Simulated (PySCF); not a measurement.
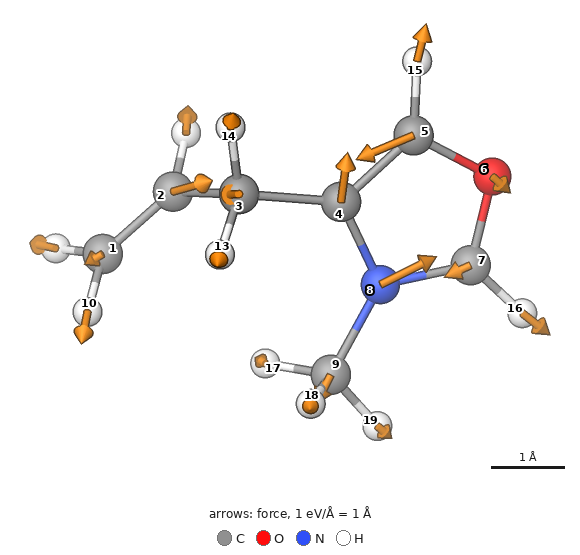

Starting geometry of C7H10NO (charge +1) with the computed forces as orange arrows. The picture is a ball-and-stick view, seen at a tilt.

The start comes from GFN2-xTB.

These are results of PySCF 2.14.0, density-fitted response routines, PBE0-D3(BJ)/def2-SVP geometry optimisation, gas phase, not measurements. 

> What follows when this structure is relaxed?

It isn't relaxed: the largest force vector, on N atoms, is 0.90 eV/Å. The final displacements have little in common with the starting forces (cosine between the two patterns 0.16). The atom that moves furthest after the best rigid fit is an H atom (0.17 Å). By element the largest moves are H 0.17 Å, C 0.10 Å, O 0.09 Å, N 0.03 Å. Near-neighbour distances that change, for instance: C–N 1.436 → 1.457 Å, C–N 1.382 → 1.400 Å, C–O 1.344 → 1.360 Å, C–H 1.081 → 1.096 Å. Bond angles that change, for instance: C–C–C 110.3° → 112.8°, H–C–H 108.6° → 106.3°. The energy falls by 0.077 eV in 6 geometry steps.

Run time: the PBE0-D3(BJ)/def2-SVP geometry optimisation behind this (19 atoms in its input) needed 1.7 min on one thread of Arm Neoverse V1, with a peak memory of 0.79 GiB. The host was shared with other jobs, which can slow a run.
